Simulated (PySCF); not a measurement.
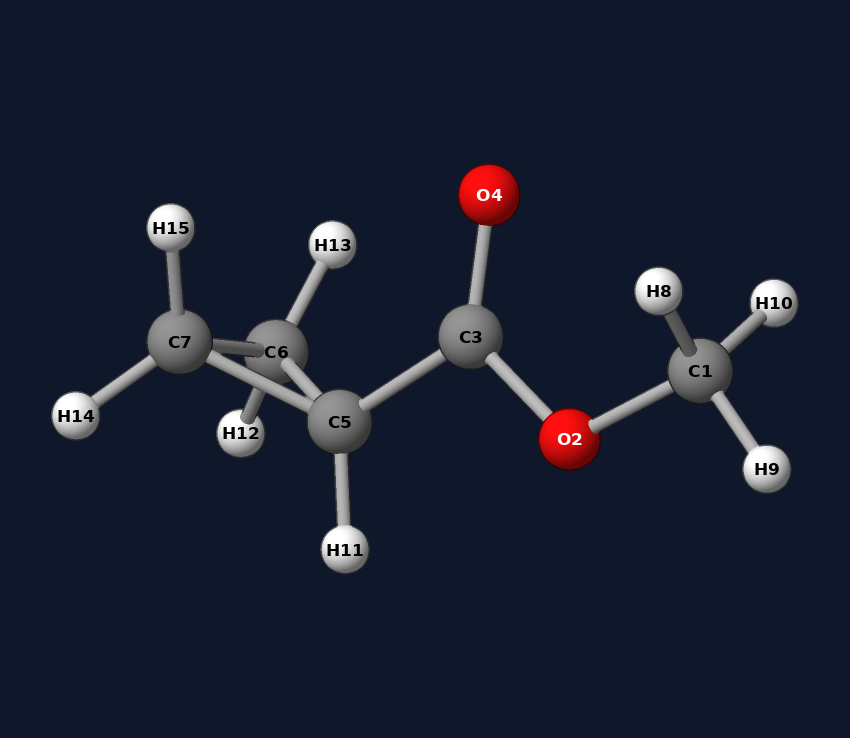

The questions are on isotropic NMR shieldings of the C atoms. The geometry was computed by an optimisation with GFN2-xTB. No frequency run is at hand to confirm it as a minimum. Method: GIAO PBE0/pcSseg-1 NMR shielding, non-relativistic, gas phase (PySCF 2.14.0).

Give the isotropic NMR shieldings of the C atoms atom by atom.

| atom | σ (ppm) |
| --- | --- |
| C1 | 132.8 |
| C3 | 4.1 |
| C5 | 171.4 |
| C6 | 175.9 |
| C7 | 175.8 |

Time and hardware: the PBE0/pcSseg-1 NMR shielding run behind this (15 atoms in its input) took 40 s of wall time on one thread (processor not recorded).
